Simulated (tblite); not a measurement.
**Geometry relaxation of C₅H₁₁FSi₃ (part 1 of 2)**

- system: C₅H₁₁FSi₃, SMILES C#C[SiH2]C[Si]1(F)C[SiH2]C1
- method: GFN2-xTB geometry optimisation, gas phase (tblite 0.8.0)

It belongs to a series of runs on one base structure; here: C replaced by Si.

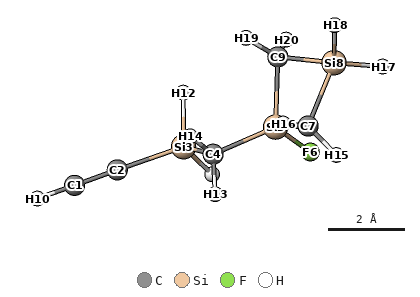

**Figure 1.** The starting structure (ball-and-stick view, seen at an oblique angle; atoms are numbered from 1 in the order of the input).

## The input
```
{"job": {"kind": "relax", "xc": "GFN2-xTB", "basis": "xTB"}, "charge": 0, "multiplicity": 1}
C      4.942100     0.277400     0.010000
C      3.781600     0.191800     0.344400
Si     2.001300     0.037300     0.892900
C      0.931000    -0.514800    -0.528400
Si    -0.784100    -0.528200     0.066600
F     -1.026400    -1.476400     1.313500
C     -2.014600    -0.906800    -1.318200
Si    -3.138600     0.368700    -0.460600
C     -1.573100     1.155000     0.271300
H      5.948800     0.361600    -0.285600
H      1.912500    -0.910100     2.025700
H      1.535700     1.370800     1.366300
H      1.241300    -1.517000    -0.837800
H      1.067200     0.145200    -1.380100
H     -2.406700    -1.920900    -1.332300
H     -1.693500    -0.602300    -2.298800
H     -4.035100    -0.227900     0.564000
H     -3.852200     1.242900    -1.422400
H     -1.160900     1.947500    -0.356800
H     -1.681300     1.516800     1.302000
```

The first line tells a small driver script what to run in tblite; the rest is the geometry in Å.

Command:
```bash
OMP_NUM_THREADS=1 python <driver script> task.json out
```

## Log
```
step      E/eV     max force
  0    -711.69847    1.721
  1    -711.80604    1.763
  2    -711.81188    3.087
  3    -711.89353    0.460
  4    -711.91605    0.496
  5    -711.93946    0.601
  6    -711.95735    0.361
  7    -711.97480    0.264
  8    -711.98563    0.239
  9    -711.99428    0.221
 10    -712.00521    0.323
 11    -712.02042    0.355
 12    -712.03563    0.333
 13    -712.04686    0.231
 14    -712.05432    0.184
 15    -712.06044    0.217
 16    -712.06650    0.184
 17    -712.07086    0.129
 18    -712.07349    0.140
 19    -712.07589    0.140
 20    -712.07897    0.173
 21    -712.08231    0.145
 22    -712.08509    0.122
 23    -712.08713    0.097
 24    -712.08882    0.106
 25    -712.09037    0.110
 26    -712.09163    0.071
 27    -712.09246    0.062
 28    -712.09306    0.055
 29    -712.09368    0.062
 30    -712.09438    0.083
 31    -712.09506    0.074
 32    -712.09557    0.046
 33    -712.09594    0.040
 34    -712.09624    0.044
 35    -712.09654    0.052
 36    -712.09686    0.041
 37    -712.09720    0.055
 38    -712.09765    0.067
 39    -712.09839    0.102
 40    -712.09961    0.135
 41    -712.10128    0.129
 42    -712.10284    0.083
 43    -712.10377    0.054
 44    -712.10434    0.055
 45    -712.10503    0.078
 46    -712.10606    0.084
 47    -712.10723    0.108
 48    -712.10823    0.087
 49    -712.10901    0.068
 50    -712.10984    0.080
 51    -712.11099    0.101
 52    -712.11242    0.112
 53    -712.11355    0.081
 54    -712.11381    0.065
 55    -712.11435    0.061
 56    -712.11464    0.058
 57    -712.11565    0.075
 58    -712.11610    0.073
 59    -712.11658    0.038
 60    -712.11679    0.038
 61    -712.11713    0.047
 62    -712.11750    0.076
 63    -712.11793    0.078
 64    -712.11826    0.046
 65    -712.11854    0.040
 66    -712.11882    0.045
 67    -712.11917    0.076
 68    -712.11951    0.072
 69    -712.11972    0.039
 70    -712.11982    0.025
 71    -712.11993    0.032
 72    -712.12010    0.046
 73    -712.12031    0.054
 74    -712.12049    0.039
 75    -712.12062    0.029
 76    -712.12072    0.038
 77    -712.12083    0.031
 78    -712.12102    0.023
 79    -712.12110    0.018
 80    -712.12117    0.024
 81    -712.12126    0.028
 82    -712.12140    0.031
 83    -712.12154    0.023
 84    -712.12161    0.016
 85    -712.12165    0.014
 86    -712.12169    0.016
 87    -712.12175    0.023
 88    -712.12184    0.028
 89    -712.12193    0.024
 90    -712.12199    0.019
 91    -712.12205    0.019
 92    -712.12213    0.019
 93    -712.12222    0.027
 94    -712.12232    0.025
 95    -712.12240    0.018
 96    -712.12246    0.020
 97    -712.12251    0.016
 98    -712.12256    0.019
 99    -712.12259    0.015
100    -712.12261    0.008
```

## Trajectory as extended XYZ (Å, eV, eV/Å), 24 of the 101 frames kept, from step=0 to step=100
```
20
Properties=species:S:1:pos:R:3:forces:R:3 step=0 energy=-711.69847
C     4.9421    0.2774    0.0100   -0.9030  -0.0540   0.2520
C     3.7816    0.1918    0.3444    0.4840  -0.0090  -0.1290
Si    2.0013    0.0373    0.8929    0.8520   0.5370   0.8360
C     0.9310   -0.5148   -0.5284    1.5410  -0.5190  -0.5630
Si   -0.7841   -0.5282    0.0666   -0.4290   0.2310  -1.0690
F    -1.0264   -1.4764    1.3135   -0.1060  -0.5400   0.8010
C    -2.0146   -0.9068   -1.3182   -0.6540  -0.4780   0.6360
Si   -3.1386    0.3687   -0.4606   -1.0590   0.3890  -0.5360
C    -1.5731    1.1550    0.2713   -0.4440   0.5860   0.8960
H     5.9488    0.3616   -0.2856   -0.0090  -0.0030  -0.0010
H     1.9125   -0.9101    2.0257    0.0860   0.0950  -0.2090
H     1.5357    1.3708    1.3663    0.1850  -0.2360  -0.1180
H     1.2413   -1.5170   -0.8378   -0.0230   0.1490  -0.0830
H     1.0672    0.1452   -1.3801   -0.0740  -0.0480  -0.0440
H    -2.4067   -1.9209   -1.3323    0.0670   0.0660  -0.3030
H    -1.6935   -0.6023   -2.2988    0.0360  -0.1090  -0.1970
H    -4.0351   -0.2279    0.5640    0.2990   0.2060  -0.3340
H    -3.8522    1.2429   -1.4224    0.0410  -0.1780   0.2780
H    -1.1609    1.9475   -0.3568   -0.0300  -0.1990   0.2840
H    -1.6813    1.5168    1.3020    0.1400   0.1160  -0.3950
20
Properties=species:S:1:pos:R:3:forces:R:3 step=4 energy=-711.91605
C     4.9330    0.2780    0.0127    0.4770   0.0510  -0.1270
C     3.7860    0.1906    0.3473   -0.2970  -0.0110   0.1920
Si    2.0388    0.0579    0.9276    0.0750  -0.0190   0.0040
C     0.9921   -0.5243   -0.5310    0.0590  -0.0660   0.0420
Si   -0.7821   -0.5279    0.0349    0.0680  -0.0350  -0.0100
F    -1.0264   -1.4866    1.3321    0.0930   0.1470  -0.1700
C    -2.0541   -0.9146   -1.3058   -0.1630  -0.0690   0.0860
Si   -3.1792    0.3882   -0.4801   -0.0340   0.0850  -0.0750
C    -1.6069    1.1635    0.2909   -0.1120  -0.1400   0.0980
H     5.9401    0.3603   -0.2843   -0.0230  -0.0130  -0.0250
H     1.9202   -0.9074    2.0180    0.1060  -0.0560   0.0700
H     1.5467    1.3659    1.3623    0.0840   0.1380   0.0360
H     1.2531   -1.5276   -0.8517    0.2200   0.0150  -0.0750
H     1.0704    0.1428   -1.3879    0.1580  -0.1040   0.0410
H    -2.4105   -1.9328   -1.3521   -0.1150  -0.0970  -0.1380
H    -1.7006   -0.6163   -2.2914   -0.1430  -0.1120   0.0760
H    -4.0227   -0.2163    0.5459   -0.0680   0.0450  -0.0400
H    -3.8633    1.2454   -1.4199   -0.2830   0.2100  -0.1770
H    -1.1640    1.9372   -0.3367   -0.0840  -0.0800   0.1630
H    -1.6758    1.5350    1.3050   -0.0190   0.1100   0.0290
20
Properties=species:S:1:pos:R:3:forces:R:3 step=9 energy=-711.99428
C     4.9538    0.2836    0.0114   -0.1330  -0.0120   0.0620
C     3.8095    0.1961    0.3742    0.1940   0.0250  -0.0090
Si    2.0554    0.0611    0.9463    0.0550  -0.0110   0.0200
C     1.0197   -0.5434   -0.5243    0.0180   0.0760   0.0560
Si   -0.7770   -0.5293    0.0049    0.0010  -0.0840   0.0250
F    -0.9984   -1.4666    1.3121    0.0700  -0.0600   0.0460
C    -2.0977   -0.9356   -1.2887   -0.0990   0.1100  -0.1410
Si   -3.2164    0.4195   -0.5119    0.0010  -0.0520   0.0470
C    -1.6350    1.1396    0.3160   -0.1040   0.0250  -0.1750
H     5.9562    0.3585   -0.3000    0.0020   0.0010  -0.0220
H     1.9560   -0.9180    2.0351    0.0740   0.0600  -0.0040
H     1.5806    1.3920    1.3683    0.0960  -0.0780  -0.0170
H     1.3218   -1.5284   -0.8667    0.0590  -0.0640   0.0960
H     1.1238    0.1195   -1.3786    0.1080   0.0730  -0.0230
H    -2.4525   -1.9558   -1.3819   -0.1170   0.0440   0.1460
H    -1.7461   -0.6460   -2.2750   -0.0640   0.0210  -0.0920
H    -4.0467   -0.1952    0.5251   -0.1210   0.0970  -0.0940
H    -3.9341    1.2906   -1.4516    0.0400  -0.0790   0.1110
H    -1.1881    1.9159   -0.2960    0.0230   0.0940  -0.1000
H    -1.6899    1.5526    1.3171   -0.1030  -0.1840   0.0670
20
Properties=species:S:1:pos:R:3:forces:R:3 step=13 energy=-712.04686
C     4.9808    0.2881    0.0160    0.1150  -0.0040  -0.0420
C     3.8484    0.2059    0.4103   -0.1130  -0.0510  -0.0310
Si    2.0812    0.0549    0.9576    0.1660   0.0220   0.0350
C     1.0361   -0.5465   -0.5168    0.1880   0.0770   0.1090
Si   -0.7881   -0.5434   -0.0260    0.1890   0.0400  -0.0250
F    -0.9473   -1.4719    1.3079    0.0040   0.0500  -0.1750
C    -2.1432   -0.9325   -1.3068   -0.0140   0.0350   0.0410
Si   -3.2477    0.4298   -0.5288    0.0330  -0.0030   0.0580
C    -1.6616    1.1313    0.2962    0.0140  -0.1130  -0.0420
H     5.9771    0.3581   -0.3235   -0.0740   0.0100   0.0430
H     2.0151   -0.9101    2.0572    0.0170   0.0060   0.0160
H     1.6436    1.3932    1.3711   -0.0120   0.0270   0.0240
H     1.3960   -1.5263   -0.8309   -0.1910  -0.0120   0.0610
H     1.2098    0.1173   -1.3630   -0.1200  -0.0040   0.0100
H    -2.5333   -1.9442   -1.3502   -0.0080   0.0490  -0.0020
H    -1.8113   -0.6601   -2.3063   -0.0730  -0.0930  -0.0180
H    -4.1258   -0.1478    0.4843   -0.0990   0.0060   0.0070
H    -3.9821    1.3032   -1.4411    0.0160   0.0210  -0.0390
H    -1.2089    1.9272   -0.2947   -0.0640   0.0010   0.1230
H    -1.7441    1.4841    1.3233    0.0250  -0.0600  -0.1540
20
Properties=species:S:1:pos:R:3:forces:R:3 step=17 energy=-712.07086
C     4.9960    0.2877    0.0157   -0.0160  -0.0100  -0.0010
C     3.8654    0.2015    0.4133    0.0830  -0.0210  -0.0620
Si    2.1138    0.0594    0.9756   -0.0830   0.0290   0.0540
C     1.0696   -0.5351   -0.4971   -0.1000  -0.0090  -0.0390
Si   -0.7648   -0.5391   -0.0524   -0.0850   0.0340  -0.0910
F    -0.9245   -1.4692    1.2758   -0.0110  -0.0400  -0.0560
C    -2.1589   -0.9280   -1.3076    0.0420  -0.0540  -0.0040
Si   -3.2627    0.4333   -0.5290   -0.0400  -0.0280  -0.0360
C    -1.6674    1.1105    0.2803   -0.0030   0.0740   0.0410
H     5.9843    0.3609   -0.3295    0.1200   0.0170  -0.0250
H     2.0450   -0.9062    2.0718    0.0150  -0.0130   0.0500
H     1.6697    1.3985    1.3779   -0.0030   0.0380   0.0470
H     1.3934   -1.5288   -0.8032   -0.0400  -0.0010   0.0260
H     1.2277    0.1165   -1.3545    0.0260   0.0020   0.0040
H    -2.5693   -1.9317   -1.3345    0.0480  -0.0370   0.0420
H    -1.8554   -0.6838   -2.3232   -0.0410  -0.0270  -0.0070
H    -4.1790   -0.1250    0.4667   -0.0110   0.0110  -0.0130
H    -3.9966    1.3115   -1.4426    0.0600   0.0030  -0.0210
H    -1.2293    1.9350   -0.2744   -0.0080   0.0520  -0.0200
H    -1.7623    1.4428    1.3066    0.0490  -0.0220   0.1100
20
Properties=species:S:1:pos:R:3:forces:R:3 step=22 energy=-712.08509
C     5.0176    0.2850    0.0087   -0.0030   0.0000  -0.0050
C     3.8837    0.1896    0.3989   -0.0630   0.0080   0.0200
Si    2.1246    0.0674    0.9919    0.0690  -0.0240  -0.0980
C     1.0689   -0.5244   -0.4876    0.0200   0.0200   0.0230
Si   -0.7720   -0.5229   -0.0847    0.0140   0.0420   0.0670
F    -0.9162   -1.4804    1.2270   -0.0480  -0.0340  -0.0150
C    -2.1728   -0.9368   -1.3147   -0.0410   0.0110   0.0010
Si   -3.2750    0.4289   -0.5344    0.0210   0.0560   0.0250
C    -1.6806    1.1181    0.2821    0.0140  -0.0400   0.0240
H     6.0120    0.3671   -0.3347   -0.0870  -0.0150   0.0350
H     2.0700   -0.9022    2.0949    0.0090   0.0760  -0.0570
H     1.6868    1.4135    1.4008    0.0450  -0.0700   0.0050
H     1.3751   -1.5303   -0.7752    0.0110   0.0470   0.0070
H     1.2495    0.1163   -1.3492    0.0450  -0.0230   0.0060
H    -2.5731   -1.9445   -1.3065    0.0360  -0.0440   0.0290
H    -1.8988   -0.7114   -2.3414   -0.0210  -0.0240  -0.0340
H    -4.2174   -0.1065    0.4489    0.0120  -0.0110  -0.0070
H    -3.9824    1.3187   -1.4553    0.0360   0.0120  -0.0510
H    -1.2509    1.9583   -0.2606   -0.0680  -0.0070   0.0750
H    -1.7542    1.4071    1.3268    0.0000   0.0190  -0.0500
20
Properties=species:S:1:pos:R:3:forces:R:3 step=26 energy=-712.09163
C     5.0208    0.2832    0.0058   -0.0250   0.0010   0.0060
C     3.8865    0.1860    0.3922    0.0170   0.0170  -0.0120
Si    2.1361    0.0686    0.9854   -0.0650   0.0090   0.0240
C     1.0700   -0.5157   -0.4819   -0.0050  -0.0080  -0.0440
Si   -0.7742   -0.5115   -0.0916    0.0130  -0.0520  -0.0380
F    -0.9243   -1.4936    1.2014   -0.0350  -0.0100   0.0040
C    -2.1834   -0.9396   -1.3168    0.0650   0.0080   0.0280
Si   -3.2787    0.4345   -0.5348   -0.0120  -0.0350  -0.0270
C    -1.6874    1.1176    0.2888   -0.0130   0.0050   0.0110
H     6.0134    0.3673   -0.3316    0.0340  -0.0090  -0.0120
H     2.0831   -0.8863    2.0948    0.0060  -0.0130  -0.0010
H     1.7040    1.4072    1.4128    0.0270   0.0070  -0.0050
H     1.3684   -1.5244   -0.7621    0.0220  -0.0210  -0.0040
H     1.2679    0.1129   -1.3473    0.0010   0.0180  -0.0230
H    -2.5643   -1.9572   -1.2868    0.0090   0.0630   0.0320
H    -1.9241   -0.7303   -2.3527   -0.0220  -0.0190   0.0360
H    -4.2305   -0.1001    0.4389    0.0010   0.0010  -0.0020
H    -3.9656    1.3249   -1.4722    0.0350   0.0080  -0.0200
H    -1.2728    1.9707   -0.2410    0.0000   0.0190   0.0040
H    -1.7501    1.3967    1.3344   -0.0520   0.0090   0.0420
20
Properties=species:S:1:pos:R:3:forces:R:3 step=30 energy=-712.09438
C     5.0222    0.2830    0.0042    0.0160   0.0020  -0.0070
C     3.8869    0.1881    0.3885   -0.0190   0.0060  -0.0020
Si    2.1343    0.0697    0.9841    0.0440   0.0030  -0.0080
C     1.0719   -0.5139   -0.4870    0.0200  -0.0100   0.0080
Si   -0.7721   -0.5115   -0.0978    0.0060   0.0670   0.0490
F    -0.9345   -1.5016    1.1888   -0.0040   0.0060  -0.0100
C    -2.1802   -0.9385   -1.3136   -0.0340   0.0000  -0.0120
Si   -3.2811    0.4325   -0.5389    0.0190   0.0290   0.0160
C    -1.6930    1.1168    0.2945    0.0040  -0.0070   0.0140
H     6.0173    0.3649   -0.3316   -0.0250  -0.0110   0.0060
H     2.0913   -0.8827    2.0953   -0.0100  -0.0290   0.0000
H     1.7180    1.4085    1.4180   -0.0100   0.0400  -0.0030
H     1.3718   -1.5254   -0.7571    0.0160   0.0020  -0.0320
H     1.2776    0.1144   -1.3515   -0.0220  -0.0150  -0.0120
H    -2.5610   -1.9528   -1.2683   -0.0190  -0.0330   0.0340
H    -1.9398   -0.7427   -2.3541    0.0340   0.0050  -0.0270
H    -4.2386   -0.0962    0.4323   -0.0060   0.0010  -0.0160
H    -3.9502    1.3289   -1.4846    0.0250  -0.0100  -0.0070
H    -1.2845    1.9785   -0.2289    0.0010  -0.0270   0.0250
H    -1.7614    1.3907    1.3432   -0.0370  -0.0200  -0.0170
20
Properties=species:S:1:pos:R:3:forces:R:3 step=35 energy=-712.09654
C     5.0222    0.2829    0.0024    0.0080  -0.0020  -0.0040
C     3.8859    0.1924    0.3841    0.0060   0.0000   0.0030
Si    2.1368    0.0728    0.9836   -0.0090   0.0030  -0.0050
C     1.0757   -0.5139   -0.4891   -0.0070   0.0120   0.0090
Si   -0.7691   -0.5030   -0.0953   -0.0040  -0.0490  -0.0170
F    -0.9438   -1.5052    1.1801    0.0200   0.0090   0.0170
C    -2.1790   -0.9382   -1.3118    0.0030   0.0040   0.0070
Si   -3.2789    0.4352   -0.5403    0.0020  -0.0200  -0.0220
C    -1.6973    1.1160    0.3035   -0.0200   0.0040   0.0000
H     6.0172    0.3599   -0.3316    0.0090  -0.0030  -0.0090
H     2.0929   -0.8864    2.0915   -0.0090   0.0050  -0.0210
H     1.7259    1.4159    1.4184   -0.0090  -0.0110  -0.0130
H     1.3779   -1.5243   -0.7635   -0.0150   0.0080   0.0070
H     1.2769    0.1111   -1.3572   -0.0100   0.0120   0.0080
H    -2.5607   -1.9528   -1.2467    0.0110   0.0170  -0.0080
H    -1.9411   -0.7525   -2.3562    0.0090  -0.0270   0.0270
H    -4.2445   -0.0933    0.4232   -0.0080   0.0120  -0.0200
H    -3.9308    1.3306   -1.4970    0.0020   0.0100  -0.0080
H    -1.2899    1.9801   -0.2136    0.0200   0.0220   0.0180
H    -1.7812    1.3836    1.3512    0.0000  -0.0070   0.0300
20
Properties=species:S:1:pos:R:3:forces:R:3 step=39 energy=-712.09839
C     5.0262    0.2813   -0.0011    0.0020  -0.0040  -0.0040
C     3.8894    0.1963    0.3810    0.0080  -0.0040   0.0000
Si    2.1395    0.0780    0.9802    0.0110  -0.0080  -0.0270
C     1.0739   -0.5091   -0.4862   -0.0040  -0.0050  -0.0560
Si   -0.7703   -0.5034   -0.0960    0.0020   0.0640   0.0790
F    -0.9412   -1.5053    1.1786    0.0130  -0.0200   0.0450
C    -2.1770   -0.9405   -1.3083   -0.0060  -0.0130   0.0040
Si   -3.2770    0.4364   -0.5490   -0.0030   0.0440  -0.0050
C    -1.7041    1.1157    0.3140    0.0250  -0.0230   0.0030
H     6.0216    0.3537   -0.3360   -0.0030  -0.0010  -0.0030
H     2.0906   -0.8884    2.0789   -0.0010  -0.0080   0.0190
H     1.7290    1.4193    1.4133   -0.0150   0.0200   0.0050
H     1.3772   -1.5168   -0.7664   -0.0090  -0.0360   0.0320
H     1.2718    0.1109   -1.3572   -0.0030   0.0700  -0.0160
H    -2.5595   -1.9521   -1.2269   -0.0130  -0.0370  -0.0140
H    -1.9369   -0.7732   -2.3534    0.0050  -0.0050  -0.0260
H    -4.2577   -0.0845    0.4036   -0.0050   0.0070  -0.0230
H    -3.9111    1.3363   -1.5132   -0.0040   0.0080  -0.0140
H    -1.2887    1.9878   -0.1869   -0.0220  -0.0250   0.0470
H    -1.8011    1.3683    1.3667    0.0200  -0.0240  -0.0460
20
Properties=species:S:1:pos:R:3:forces:R:3 step=43 energy=-712.10377
C     5.0388    0.2752   -0.0126   -0.0220  -0.0060  -0.0010
C     3.9021    0.2072    0.3736   -0.0050  -0.0190  -0.0190
Si    2.1480    0.0907    0.9614   -0.0230   0.0020   0.0250
C     1.0676   -0.4940   -0.4939   -0.0030   0.0170  -0.0050
Si   -0.7715   -0.4974   -0.0735    0.0080  -0.0090   0.0030
F    -0.9242   -1.5083    1.1975    0.0170  -0.0030   0.0270
C    -2.1702   -0.9507   -1.2945    0.0360  -0.0350   0.0200
Si   -3.2704    0.4507   -0.5800    0.0200   0.0180  -0.0020
C    -1.7202    1.1074    0.3452    0.0010  -0.0100   0.0120
H     6.0334    0.3341   -0.3517    0.0070   0.0060   0.0030
H     2.0810   -0.8956    2.0428    0.0280   0.0320   0.0340
H     1.7310    1.4321    1.3947    0.0140  -0.0140   0.0110
H     1.3710   -1.5044   -0.7672   -0.0200   0.0260  -0.0370
H     1.2516    0.1351   -1.3622   -0.0090  -0.0140  -0.0230
H    -2.5599   -1.9569   -1.1775   -0.0270  -0.0190   0.0070
H    -1.9177   -0.8378   -2.3449   -0.0050   0.0520   0.0110
H    -4.2967   -0.0539    0.3344    0.0080   0.0190  -0.0270
H    -3.8566    1.3580   -1.5666    0.0060   0.0160  -0.0190
H    -1.2872    2.0037   -0.0917   -0.0310  -0.0250  -0.0310
H    -1.8551    1.3157    1.4024    0.0010  -0.0350   0.0100
20
Properties=species:S:1:pos:R:3:forces:R:3 step=48 energy=-712.10823
C     5.0418    0.2682   -0.0232    0.0090  -0.0030  -0.0080
C     3.9042    0.2055    0.3611   -0.0210  -0.0150  -0.0120
Si    2.1498    0.0982    0.9523    0.0180  -0.0100  -0.0290
C     1.0623   -0.4764   -0.5022   -0.0210  -0.0240   0.0020
Si   -0.7693   -0.5018   -0.0521   -0.0230  -0.0010  -0.0040
F    -0.9011   -1.5089    1.2256    0.0260   0.0140  -0.0130
C    -2.1595   -0.9669   -1.2765   -0.0700   0.0520  -0.0020
Si   -3.2575    0.4631   -0.6077   -0.0200  -0.0300   0.0040
C    -1.7313    1.0939    0.3710    0.0000  -0.0180  -0.0130
H     6.0385    0.3226   -0.3597   -0.0250   0.0030   0.0100
H     2.0868   -0.8862    2.0353    0.0180   0.0230   0.0290
H     1.7369    1.4384    1.3876    0.0090   0.0160   0.0200
H     1.3587   -1.4855   -0.7854    0.0250  -0.0050  -0.0220
H     1.2311    0.1503   -1.3759   -0.0130   0.0140   0.0300
H    -2.5696   -1.9646   -1.1437    0.0240   0.0320  -0.0330
H    -1.9033   -0.8628   -2.3276    0.0200  -0.0290   0.0340
H    -4.3210   -0.0224    0.2714   -0.0250   0.0070   0.0000
H    -3.8116    1.3785   -1.6107    0.0630  -0.0270   0.0160
H    -1.2977    2.0038   -0.0359    0.0050  -0.0200   0.0260
H    -1.8932    1.2638    1.4320    0.0010   0.0190  -0.0340
```

The GFN2-xTB geometry optimisation behind this (20 atoms in its input) took 1.9 s of wall time on one thread of Arm Neoverse N1, with a peak memory of 0.18 GiB. The host was shared, so the time is rough.
